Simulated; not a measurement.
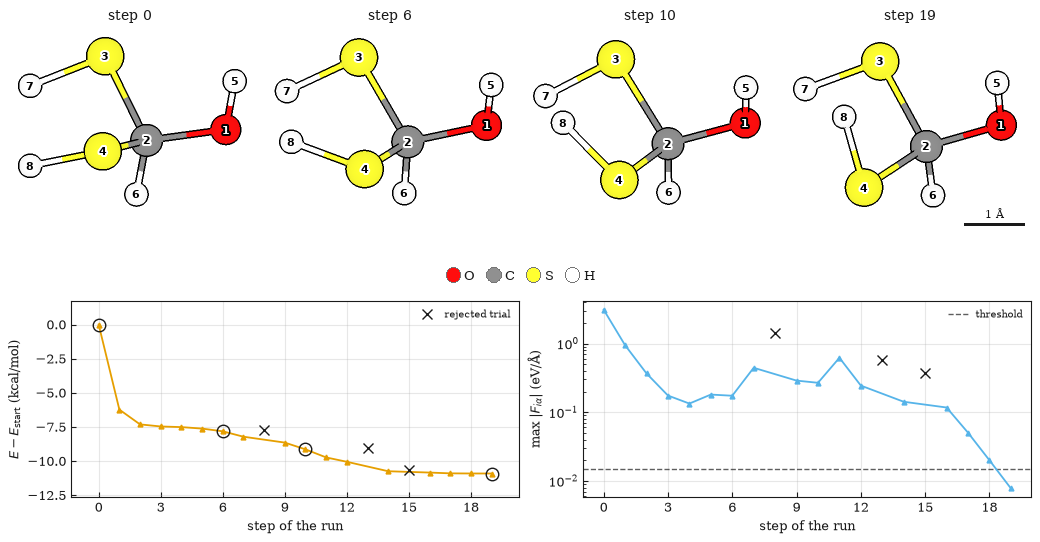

Frames of a relaxation of CH$_{4}$OS$_{2}$, marked on the history of the run. Style: ball-and-stick. Shown from a free direction.

The run was meant to prepare an end point of a later path (torsion) calculation, from a guessed geometry; whether the relaxed structure still is that end point isn't judged here.

Computed with RKS PBE0/def2-SVP.

Input
```yaml
crystal:
  periodic: [false, false, false]
  atoms:
    - { symbol: O, position_ang: [-0.3818, 1.4441, -0.7661] }
    - { symbol: C, position_ang: [0.0479, 0.4343, 0.0294] }
    - { symbol: S, position_ang: [1.0506, -0.665, -0.9677] }
    - { symbol: S, position_ang: [-1.2599, -0.4617, 0.7366] }
    - { symbol: H, position_ang: [-0.9459, 1.0303, -1.4825] }
    - { symbol: H, position_ang: [0.651, 0.884, 0.8351] }
    - { symbol: H, position_ang: [1.4852, -1.4515, 0.0661] }
    - { symbol: H, position_ang: [-0.5548, -1.2717, 1.4934] }
basis:
  gaussian: { orbitals: def2-SVP }
hamiltonian:
  xc: pbe0
relax:
  f_tol: 0.015
  max_steps: 40
```

Launched with:
```bash
dft run input.yaml --threads 1 --pin off --max-ram 2048MiB --backend cpu --events-out ev --progress --plain --runs-dir out
```

Question: What happens along the run?

Answer: H8 moves most after the best rigid fit: 1.15 Å. By element the largest moves are H 1.15 Å, S 0.79 Å, O 0.19 Å, C 0.18 Å. Near-neighbour distances that change, for instance: C2–S4 1.736 → 1.833 Å, C2–S3 1.791 → 1.843 Å, S4–H8 1.314 → 1.352 Å, O1–H5 1.001 → 0.966 Å. Among the angles between lasting bonds that change: S4–C2–H6 109.0° → 104.1°, C2–S4–H8 98.5° → 95.3°, S3–C2–S4 109.4° → 112.4°. Among other motions, groups turn about C2–S4 by about 105°, C2–S3 by about 25°. The energy falls by 10.9 kcal/mol in 16 accepted moves (19 points after the start). Largest force component: 3.1 eV/Å at the start, 0.0078 eV/Å at the end. The line search rejected the trial steps at points 8, 13, 15 of the run, counted from 0. From step 0 to 6: H8 moves most (0.44 Å), energy −7.82 kcal/mol. From step 6 to 10: H8 moves most (0.39 Å), energy −1.32 kcal/mol. From step 10 to 19: H8 moves most (0.43 Å), energy −1.77 kcal/mol.

```
step  E − E(0), kcal/mol  largest force component, eV/Å      note
   0                0.00                         3.1081          
   1               -6.23                         0.9446          
   2               -7.31                         0.3670          
   3               -7.46                         0.1749          
   4               -7.51                         0.1337          
   5               -7.62                         0.1807          
   6               -7.82                         0.1737          
   7               -8.21                         0.4435          
   8               -7.72                         1.4338  rejected
   9               -8.65                         0.2885          
  10               -9.14                         0.2681          
  11               -9.73                         0.6200          
  12              -10.05                         0.2441          
  13               -9.07                         0.5725  rejected
  14              -10.74                         0.1420          
  15              -10.68                         0.3755  rejected
  16              -10.84                         0.1171          
  17              -10.90                         0.0503          
  18              -10.91                         0.0200          
  19              -10.91                         0.0078
```

Cost: the PBE0/def2-SVP relaxation behind this (8 atoms in its input) took 3.8 min (wall time) on one thread of Intel Xeon at 2.5 GHz (Skylake/Cascade Lake), with a peak memory of 0.17 GiB. The host was shared, and the program was a development build.
